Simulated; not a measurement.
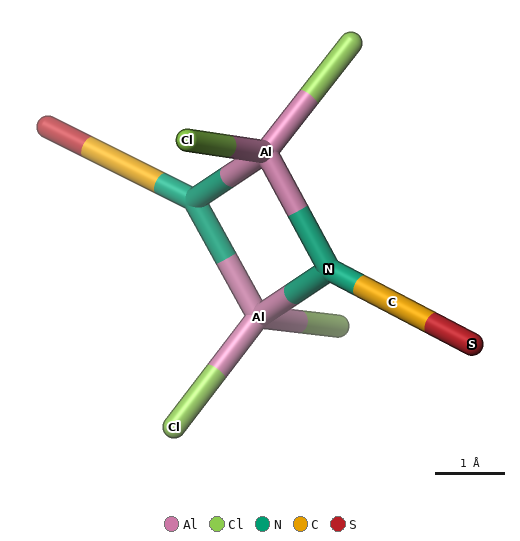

**Figure 1.** The input geometry (stick view, seen at a tilt). Sticks mark near contacts.

**Single-point calculation, with input and output: C₂Al₂Cl₄N₂S₂ (charge −1)**

System: C₂Al₂Cl₄N₂S₂, charge −1, multiplicity 2.
Method: UKS M06-2X/def2-mTZVP.

The geometry comes from this level: PBE0-D4/def2-SVP.

Input file
```yaml
crystal:
  periodic: [false, false, false]
  atoms:
    - {symbol: Al, position_ang: [-0.255615, 1.307570, 0.542047]}
    - {symbol: Cl, position_ang: [-2.063721, 1.694819, 1.524399]}
    - {symbol: Cl, position_ang: [1.177347, 2.822022, 0.349470]}
    - {symbol: N, position_ang: [0.537954, -0.364786, 1.133480]}
    - {symbol: C, position_ang: [1.057479, -0.702359, 2.192238]}
    - {symbol: S, position_ang: [1.713727, -1.128245, 3.528161]}
    - {symbol: Al, position_ang: [0.236370, -1.314271, -0.535075]}
    - {symbol: Cl, position_ang: [-1.219369, -2.804375, -0.323771]}
    - {symbol: Cl, position_ang: [2.032983, -1.737506, -1.523555]}
    - {symbol: N, position_ang: [-0.537833, 0.364632, -1.133594]}
    - {symbol: C, position_ang: [-1.029567, 0.711950, -2.202425]}
    - {symbol: S, position_ang: [-1.649765, 1.150560, -3.551387]}
basis:
  gaussian: {orbitals: def2-mTZVP, final_grid: {core_spheres: 20, valence_spheres: 16, degree: 47}}
total_charge: -1
magnetization: {spin_polarized: true, initial_magnetization: 1}
hamiltonian: {xc: {name: M06-2X}}
scf: {omitted_lower_state_checks: [starts]}
output: {forces: true}
```

Machine: 4 threads of Arm Neoverse V2, 23 GiB of memory available, shared host.

Launch command:
```bash
dft run in.yaml --threads 4 --pin off --events-out ev --progress --plain --max-ram 6963MiB
```

Log
```
Error: YAML parse error: error: line 20 column 19: hamiltonian.xc: no functional is named "M06-2X"; the names, which are not case-sensitive, are SVWN5, SPW92, PBE, PBE0, PBEsol, revPBE, revPBE0, RPBE, rPW86-PBE, HSE06, wPBEh, LC-wPBE, HISS, HF, BLYP, B3LYP, B3LYP5, BHLYP, CAM-B3LYP, r2SCAN, r2SCANh, r2SCAN0, r2SCAN50, B97, wB97, wB97X, wB97X-V, B97M-V, wB97M-V, B2PLYP, B2GP-PLYP, PBE0-DH, PBE-QIDH
  --> <input>:20:19
   |
18 | total_charge: -1
19 | magnetization: {spin_polarized: true, initial_magnetization: 1}
20 | hamiltonian: {xc: {name: M06-2X}}
   |                   ^ hamiltonian.xc: no functional is named "M06-2X"; the names, which are not case-sensitive, are SVWN5, SPW92, PBE, PBE0, PBEsol, revPBE, revPBE0, RPBE, rPW86-PBE, HSE06, wPBEh, LC-wPBE, HISS, HF, BLYP, B3LYP, B3LYP5, BHLYP, CAM-B3LYP, r2SCAN, r2SCANh, r2SCAN0, r2SCAN50, B97, wB97, wB97X, wB97X-V, B97M-V, wB97M-V, B2PLYP, B2GP-PLYP, PBE0-DH, PBE-QIDH
21 | scf: {omitted_lower_state_checks: [starts]}
22 | output: {forces: true}
   |
```

Outcome

```csv
quantity,value
outcome,refused by the program
```

Diagnosis

The input was spoiled on purpose: method. The program refused the input: “YAML parse error: error: line 20 column 19: hamiltonian.xc: no functional is named "M06-2X" …”

Timing: the run behind this (12 atoms in its input) lasted 0.05 s of wall time on 4 threads of Arm Neoverse V2. The machine was shared, so the time is rough. The program was a development build.
